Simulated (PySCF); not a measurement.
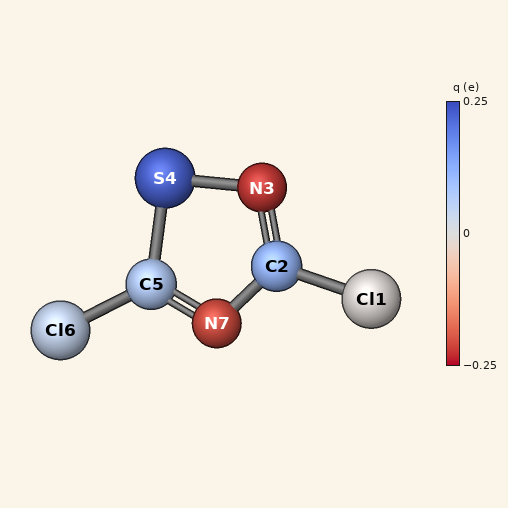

Atoms are coloured by their Hirshfeld charges. The geometry was computed by an optimisation with PBE0-D3(BJ)/def2-SVP. No frequency run is at hand to confirm it as a minimum. Properties computed with PBE0/pcSseg-1 in acetonitrile (IEF-PCM) (PySCF 2.14.0).

List the Hirshfeld charges.

| atom | value (e) |
| --- | --- |
| Cl1 | −0.01 |
| C2 | 0.11 |
| N3 | −0.22 |
| S4 | 0.22 |
| C5 | 0.06 |
| Cl6 | 0.04 |
| N7 | −0.20 |

Time and hardware: the PBE0/pcSseg-1 NMR shielding run behind this (7 atoms in its input) needed 38 s of wall time on one thread (processor not recorded).
